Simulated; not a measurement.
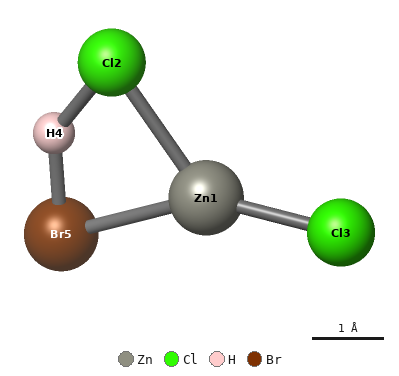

ZnHBrCl₂, before the constrained relaxation. Style: ball-and-stick. Shown at a tilt.

The reaction that was planned forms Zn1–Br5, Cl2–H4 and breaks Zn1–Cl2, H4–Br5 (atoms numbered from 1 in input order).

The calculation used RKS PBE0-D4/def2-SVP.

Input
```yaml
crystal:
  periodic: [false, false, false]
  atoms:
    - {symbol: Zn, position_ang: [-0.667100, -0.131100, -0.541100]}
    - {symbol: Cl, position_ang: [0.576700, 1.588400, 0.501200]}
    - {symbol: Cl, position_ang: [-2.447400, -0.077700, -1.712800]}
    - {symbol: H, position_ang: [1.321700, 0.121200, 0.964900]}
    - {symbol: Br, position_ang: [1.216000, -1.500900, 0.787800]}
basis:
  gaussian: {orbitals: def2-SVP}
hamiltonian: {xc: pbe0, dispersion: d4}
relax: {f_tol: 0.04, max_steps: 150, escape_saddle: false, constraints: [{distance: [0, 4]}, {distance: [1, 3]}, {distance: [0, 1]}, {distance: [3, 4]}]}
```

Command:
```bash
dft run in.yaml --threads 8 --pin off --events-out ev --progress --plain --max-ram 19148MiB
```

**What does the optimiser find from here?**

After 4 geometry steps the energy has fallen by 2.11 kcal/mol. Largest force component left free by the constraints: 0.3 eV/Å at the start, 0.026 eV/Å at the end. The atom that moves furthest after the best rigid fit is Cl3 (0.23 Å). By element the largest moves are Cl 0.23 Å, Zn 0.21 Å, Br 0.15 Å, H 0.10 Å. Some distances before and after: Zn1–Cl3 2.132 → 2.108 Å. Among the angles between lasting bonds that change: Cl3–Zn1–Br5 150.7° → 133.1°, Cl2–Zn1–Cl3 131.6° → 147.6°, Cl2–H4–Br5 142.5° → 149.7°. The run took 31 s on 8 threads of Intel Xeon @ 2.50GHz, on a shared host.

Final geometry:

```xyz
5

Zn   -0.6748    0.0749   -0.4995
Cl    0.6957    1.6683    0.5835
Cl   -2.3744   -0.2942   -1.6907
H     1.2534    0.0836    0.9004
Br    1.1000   -1.5327    0.7063
```

After the run, drawn alike:

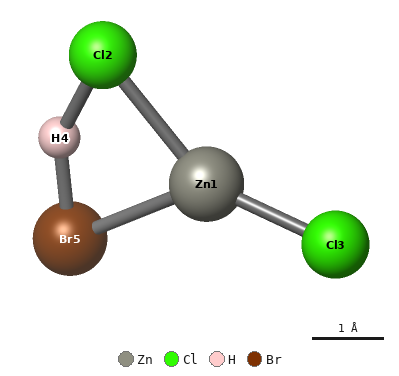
